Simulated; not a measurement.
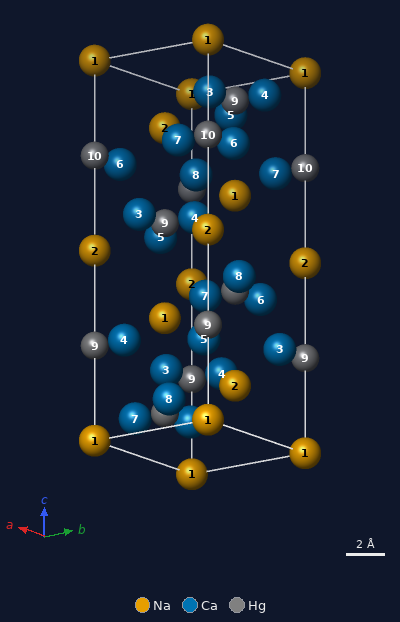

Figure 1. The structure as given in the input (spheres-only view of the cell 3 times as large as that of the calculation, set on its symmetry axes, seen at an oblique angle; atoms are numbered from 1 in the order of the input). An atom can appear more than once, as a periodic image.

# NaCa3Hg: single-point calculation

The run: single-point calculation of NaCa3Hg (R-3c, 10 atoms in the cell). Method and program: DFT PBE, scalar-relativistic, plane waves, PAW, no spin polarisation.

The structure was made by swapping elements on the sites of another compound; it need not be a known phase. It belongs to a series of runs on one base structure; here: calcite type (R-3c, No. 167). Figures and captions count atoms from 1; the log counts them from 0 in places.

**Input file**
```yaml
crystal:
  lattice:
    - [3.2563156038, 1.8800346905, 7.5291073141]
    - [-3.2563156038, 1.8800346905, 7.5291073141]
    - [0.0, -3.7600693808, 7.5291073141]
  atoms:
    - { symbol: Na, position: [0.0, 0.0, 0.0] }
    - { symbol: Na, position: [0.5, 0.5, 0.5] }
    - { symbol: Ca, position: [0.512, 0.988, 0.25] }
    - { symbol: Ca, position: [0.25, 0.512, 0.988] }
    - { symbol: Ca, position: [0.988, 0.25, 0.512] }
    - { symbol: Ca, position: [0.488, 0.012, 0.75] }
    - { symbol: Ca, position: [0.75, 0.488, 0.012] }
    - { symbol: Ca, position: [0.012, 0.75, 0.488] }
    - { symbol: Hg, position: [0.25, 0.25, 0.25] }
    - { symbol: Hg, position: [0.75, 0.75, 0.75] }
basis:
  ecutwfc: 420
kpoints:
  mp_grid: { grid: [3, 3, 3] }
hamiltonian:
  xc: pbe
scf:
  occupations: { method: gaussian, width: 0.1 }
  lower_state_search: "off"
output:
  forces: true
  stress: true
  eigenvalues: true
```

Launched with:
```bash
dft run input.yaml --threads 1 --pin off --max-ram 2560MiB --backend cpu --events-out ev --progress --plain --runs-dir out
```

**Log**
```
Engine: dft, aarch64-unknown-linux-gnu
Pseudopotentials: kind: paw
Pseudopotential: Na, paw, valence charge 9, recommended cutoff 420 eV (normal), Na.paw
Pseudopotential: Ca, paw, valence charge 10, recommended cutoff 420 eV (normal), Ca.paw
Pseudopotential: Hg, paw, valence charge 20, recommended cutoff 420 eV (normal), Hg.paw
Functional definition: PBE
  parameter kappa = 0.804
  parameter beta = 0.06672455060314922
  exchange = pbe_x(kappa = kappa, mu = beta*pi^2/3)
  correlation = pbe_c(beta = beta)
Crystal: 10 atoms, lattice volume = 276.559 Å³
Basis set: ecut = 420 eV, 5311 PW (Γ), exchange–correlation on 120×120×120 points (8 copies of the dense FFT grid, shifted against one another)
Bands: 71, of which v1, the nominal top of the filled ones, is band 59 counted from 1 (58 counted from 0)
Symmetry: 12 space group operations
Space group: R-3c (ITA 167), of the structure as read, at distance tolerance 6.5e-5 Å
k-points: 6 of 27
Non-local potential: Na, projectors of the file, l = 0: 3, l = 1: 2, l = 2: 1
Non-local potential: Ca, projectors of the file, l = 0: 3, l = 1: 2, l = 2: 2
Non-local potential: Hg, projectors of the file, l = 0: 3, l = 1: 2, l = 2: 2, l = 3: 1
PAW form: soft (Blöchl's): semilocal exchange-correlation on the pseudo side does not see the compensation charge
PAW one-centre angular grid: Na, 110 points (default); XC on 64 Gauss nodes
PAW one-centre angular grid: Ca, 110 points (default); XC on 64 Gauss nodes
PAW one-centre angular grid: Hg, 590 points (default); XC on 64 Gauss nodes
Initial density: superposition of atomic densities (neutral atoms: chi_scale 0, normalization atom), corrected by the library's trained network
Initial wavefunctions: pseudopotential atomic-orbital guess
Functional: x = pbe(κ = 0.804, μ = 0.2195149727645171), c = pbe(β = 0.06672455060314922)
SCF iter   1: F=—  HF=-42025.134816 eV  |F-HF|=—  |Δ(HF+E_count)|=         —  Δρ=5.63e-1  dr2=3.07e3  ethr=1.77e-3  ⟨swp⟩=14.5  Hψ=2717  notcnv=0
preconditioner: auto → LDOS  [metal: Δε(μ)=0.050 eV  Ē_g=11.037 eV  σ=0.100 eV  W_gap=0.27  n_scr=64 (ndim 8)  ℏωp=19.2 eV  f_vac=0.548  D(μ)=5.88/eV (n_scr^D=34)  β→1.0]
SCF iter   2: F=—  HF=-42921.617340 eV  |F-HF|=—  |Δ(HF+E_count)|=    8.96e2  Δρ=1.15e0  dr2=7.30e3  ethr=1.77e-3  ⟨swp⟩=26.5  Hψ=8366  notcnv=1  defer=19  recentre
SCF iter   3: F=—  HF=-41463.890457 eV  |F-HF|=—  |Δ(HF+E_count)|=    1.46e3  Δρ=1.87e-1  dr2=9.79e1  ethr=1.77e-3  ⟨swp⟩=17.5  Hψ=5403  notcnv=0  defer=24
SCF iter   4: F=—  HF=-41420.462870 eV  |F-HF|=—  |Δ(HF+E_count)|=    4.34e1  Δρ=6.13e-2  dr2=1.54e1  ethr=1.77e-3  ⟨swp⟩=10.0  Hψ=1949  notcnv=0  defer=19
SCF iter   5: F=—  HF=-41415.716503 eV  |F-HF|=—  |Δ(HF+E_count)|=    4.75e0  Δρ=2.17e-2  dr2=1.56e0  ethr=1.77e-3  ⟨swp⟩=7.5  Hψ=1180  notcnv=0  defer=23
SCF iter   6: F=—  HF=-41416.441597 eV  |F-HF|=—  |Δ(HF+E_count)|=   7.25e-1  Δρ=1.42e-2  dr2=5.55e-1  ethr=1.32e-3  ⟨swp⟩=7.3  Hψ=1038  notcnv=0  defer=15
automatic band count: iteration 6 solves 70 bands in place of 71: the levels show a gap, and the empty bands left out lie too high to hold charge; the band table lists the bands solved (type scf.n_extra_bands for more)
SCF iter   7: F=—  HF=-41416.482903 eV  |F-HF|=—  |Δ(HF+E_count)|=   4.13e-2  Δρ=2.87e-3  dr2=4.78e-2  ethr=4.70e-4  ⟨swp⟩=3.0  Hψ=812  notcnv=0  defer=6
automatic band count: iteration 7 solves 69 bands in place of 70: the levels show a gap, and the empty bands left out lie too high to hold charge; the band table lists the bands solved (type scf.n_extra_bands for more)
SCF iter   8: F=—  HF=-41416.483543 eV  |F-HF|=—  |Δ(HF+E_count)|=   6.41e-4  Δρ=7.12e-4  dr2=2.51e-3  ethr=4.05e-5  ⟨swp⟩=3.8  Hψ=607  notcnv=0  defer=6
SCF iter   9: F=—  HF=-41416.482999 eV  |F-HF|=—  |Δ(HF+E_count)|=   5.44e-4  Δρ=3.86e-4  dr2=3.85e-4  ethr=2.12e-6  ⟨swp⟩=5.0  Hψ=824  notcnv=0  defer=6
SCF iter  10: F=—  HF=-41416.482895 eV  |F-HF|=—  |Δ(HF+E_count)|=   1.03e-4  Δρ=1.46e-4  dr2=6.31e-5  ethr=3.27e-7  ⟨swp⟩=2.8  Hψ=746  notcnv=0  defer=6
SCF iter  11: F=—  HF=-41416.482811 eV  |F-HF|=—  |Δ(HF+E_count)|=   8.45e-5  Δρ=3.65e-5  dr2=4.19e-6  ethr=5.35e-8  ⟨swp⟩=2.7  Hψ=807  notcnv=0  defer=6
SCF iter  12: F=—  HF=-41416.482811 eV  |F-HF|=—  |Δ(HF+E_count)|=   3.68e-7  Δρ=1.00e-5  dr2=2.43e-7  ethr=3.55e-9  ⟨swp⟩=4.2  Hψ=746  notcnv=0  defer=6
SCF iter  13: F=-41416.482811 eV  HF=-41416.482811 eV  |F-HF|=2.82e-9  |Δ(HF+E_count)|=   1.47e-9  Δρ=3.08e-6  dr2=3.46e-8  ethr=8.47e-11  ⟨swp⟩=25.3  Hψ=2972  notcnv=0
SCF 1 converged in 13 iterations: F = -41416.482811 eV  dr2 = 3.46e-8
  greatest PAW one-centre occupation: 1.003 electrons in one spin orbital (limit 2), on the Hg atom at site 9 (counted from 0), in its partial waves of l = 1
```

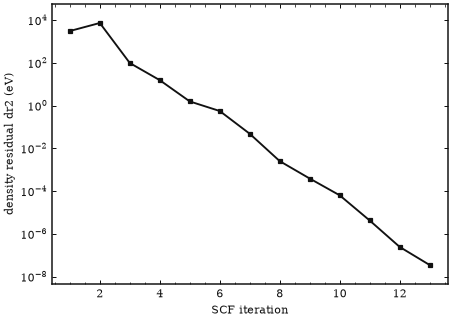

Figure 2. Convergence of the self-consistent field: density residual dr2 against the SCF iteration. The residual comes down, with one marked jump up, by a factor of about 2.5, at step 2.

```
SCF converged after 13 iterations
Free energy (F): -41416.482811 eV
Harris-Foulkes:  -41416.482811 eV  (|F-HF|=2.82e-9)
Internal energy: -41416.445552 eV  (E = F + TS)
E sigma→0 (E₀):  -41416.464181 eV
Entropy (-TS):   -0.037259 eV (-3.726 meV/atom)
Fermi energy:    8.377765 eV
--- Per-component energies (eV) ---
  E_band       = -2563.164882
  E_kinetic    = 3296.942208
  E_local      = -18790.861681  (includes V_loc(G=0)·N_el)
  E_nonlocal   = 786.402957
  E_hartree    = 7613.342627
  E_xc         = -1377.826360
  E_vxc        = -1700.713111  (∫ρ·V_xc dr)
  E_paw        = -25591.015310  (= ΣΔE_a)
  E_vpaw       = -1381.605000  (= ΣTr[D̂ρ^β])
  E_aug_tail   = 0.001751  (compensation charges beyond the density's cutoff)
  E_ewald      = -7353.431744
  E_smearing   = -0.037259  (= −TS)
  E_closure    = 0.000000  (closes the sum)
  Σ components = -41416.482811   (vs F -41416.482811, Δ=0.00e0)
--- Forces (eV/Å), atoms counted from 1 ---
  atom   1  Na     0.00000000     0.00000000    -0.00000000
  atom   2  Na     0.00000000     0.00000000     0.00000000
  atom   3  Ca    47.62031982     0.00000000    -0.00000000
  atom   4  Ca   -23.81015991    41.24040670    -0.00000000
  atom   5  Ca   -23.81015991   -41.24040670     0.00000000
  atom   6  Ca   -47.62031982    -0.00000000    -0.00000000
  atom   7  Ca    23.81015991   -41.24040670     0.00000000
  atom   8  Ca    23.81015991    41.24040670    -0.00000000
  atom   9  Hg    -0.00000000     0.00000000     0.00000000
  atom  10  Hg     0.00000000     0.00000000     0.00000000
  max |Σ_I F_I| component: 1.07e-14 eV/Å
--- Stress (GPa, compression-positive) ---
      143.168109       0.000000       0.000000
        0.000000     143.168109      -0.000000
        0.000000      -0.000000       0.566331
  P = ⅓ Tr σ = 95.6342 GPa (956.342 kbar)
--- Band table (eV; the first three rows and the last of 6) ---
  k-point 0: bands = ["-114.4755", "-114.4755", "-64.2559", "-64.2559", "-64.2559", "-64.2559", "-62.0300", "-62.0300", "-44.5280", "-44.5280", "-34.7762", "-34.7739", "-34.1117", "-34.1117", "-34.1109", "-34.1109", "-17.7933", "-17.7875", "-17.6099", "-17.6099", "-17.6095", "-17.6095", "-16.4896", "-16.4770", "-16.4727", "-16.4727", "-16.4601", "-16.4601", "-15.4915", "-15.4915", "-15.4688", "-15.4688", "-15.0579", "-15.0579", "-15.0513", "-15.0513", "-14.8976", "-14.8438", "-14.7564", "-14.7462", "-5.6889", "-5.6889", "-5.6773", "-5.6773", "-4.5271", "-4.5271", "-4.5253", "-4.5253", "-4.4203", "-4.4054", "3.4074", "4.9366", "6.3067", "6.5515", "7.6826", "8.0520", "8.0831", "8.6830", "8.6830", "8.7409", "8.7409", "9.0864", "9.1013", "9.1013", "9.1470", "9.1735", "9.1735", "9.8408", "10.3446"]
  k-point 1: bands = ["-114.4755", "-114.4755", "-64.2559", "-64.2559", "-64.2559", "-64.2559", "-62.0300", "-62.0300", "-44.5280", "-44.5280", "-34.7746", "-34.7734", "-34.1123", "-34.1119", "-34.1117", "-34.1113", "-17.7861", "-17.7849", "-17.6249", "-17.6215", "-17.6137", "-17.6136", "-16.4882", "-16.4798", "-16.4687", "-16.4663", "-16.4629", "-16.4621", "-15.4866", "-15.4865", "-15.4790", "-15.4753", "-15.0584", "-15.0566", "-15.0446", "-15.0414", "-14.8788", "-14.8547", "-14.7439", "-14.7411", "-5.6867", "-5.6858", "-5.6793", "-5.6784", "-4.5353", "-4.5347", "-4.5296", "-4.5294", "-4.4174", "-4.4100", "4.0142", "5.0264", "6.3523", "6.4140", "6.7048", "7.1666", "7.6742", "7.8163", "8.1562", "8.4722", "8.5088", "8.7825", "9.1600", "9.2050", "9.5367", "9.7282", "9.9969", "9.9993", "10.4207"]
  k-point 2: bands = ["-114.4755", "-114.4755", "-64.2559", "-64.2559", "-64.2559", "-64.2559", "-62.0300", "-62.0300", "-44.5280", "-44.5280", "-34.7746", "-34.7734", "-34.1122", "-34.1120", "-34.1120", "-34.1111", "-17.7858", "-17.7852", "-17.6242", "-17.6222", "-17.6161", "-17.6111", "-16.4896", "-16.4796", "-16.4703", "-16.4658", "-16.4636", "-16.4592", "-15.4906", "-15.4851", "-15.4799", "-15.4716", "-15.0603", "-15.0545", "-15.0442", "-15.0421", "-14.8779", "-14.8562", "-14.7429", "-14.7421", "-5.6921", "-5.6844", "-5.6797", "-5.6739", "-4.5344", "-4.5329", "-4.5316", "-4.5295", "-4.4178", "-4.4100", "4.0782", "4.9758", "6.1847", "6.2329", "7.0029", "7.3640", "7.4114", "7.7237", "8.2072", "8.5044", "8.5351", "8.9832", "9.1565", "9.3937", "9.4891", "9.6380", "9.8220", "10.0780", "10.3569"]
  k-point 5: bands = ["-114.4755", "-114.4755", "-64.2559", "-64.2559", "-64.2559", "-64.2559", "-62.0300", "-62.0300", "-44.5280", "-44.5280", "-34.7740", "-34.7740", "-34.1124", "-34.1118", "-34.1118", "-34.1113", "-17.7864", "-17.7846", "-17.6239", "-17.6225", "-17.6162", "-17.6111", "-16.4852", "-16.4833", "-16.4702", "-16.4680", "-16.4613", "-16.4601", "-15.4893", "-15.4844", "-15.4772", "-15.4759", "-15.0594", "-15.0554", "-15.0438", "-15.0428", "-14.8682", "-14.8657", "-14.7436", "-14.7415", "-5.6896", "-5.6869", "-5.6779", "-5.6756", "-4.5344", "-4.5326", "-4.5319", "-4.5294", "-4.4139", "-4.4135", "4.3806", "4.5218", "6.0790", "6.4116", "6.8500", "7.4485", "7.4762", "8.1055", "8.3151", "8.4244", "8.6639", "8.8344", "8.9232", "9.3031", "9.6331", "9.6679", "9.7528", "10.2304", "10.3518"]
```

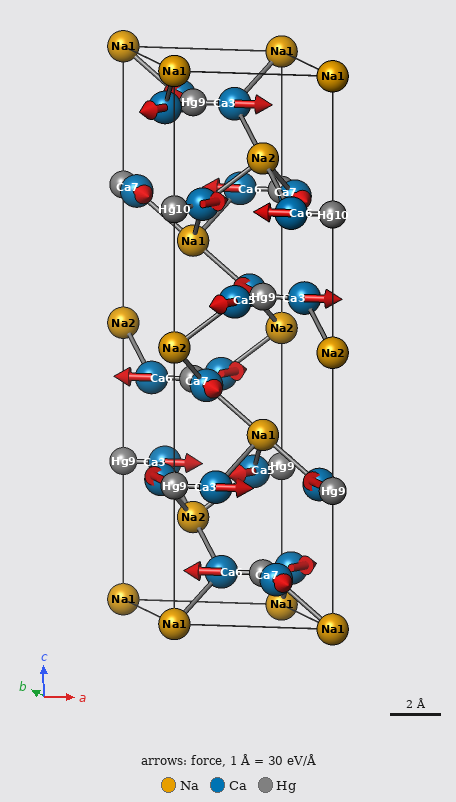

Figure 3. Forces on the atoms as red arrows (ball-and-stick view of the cell 3 times as large as that of the calculation, set on its symmetry axes, seen slightly off an axis; atoms are numbered from 1 in the order of the input). The largest act on all 6 Ca atoms (47.62 eV/Å). The geometry is not a stationary point of this energy.

**Results in brief**

| quantity | value |
| --- | --- |
| outcome | converged |
| space group (tolerance 0.01 Å) | R-3c (167) |
| electrons treated | 118 |
| free energy | −41416.4828 eV |
| Fermi energy | 8.378 eV |
| gap on the k-point mesh | none (metallic) |
| pressure | 95.63 GPa |
| largest force (length of the vector) | 47.620 eV/Å |
| hardware | 1 thread of Arm Neoverse V2, 24 GiB of memory available, shared host |
| wall time | 18 s |
| peak memory | 0.57 GiB |

**Notes**

Spin–orbit coupling is left out, which matters for Hg.
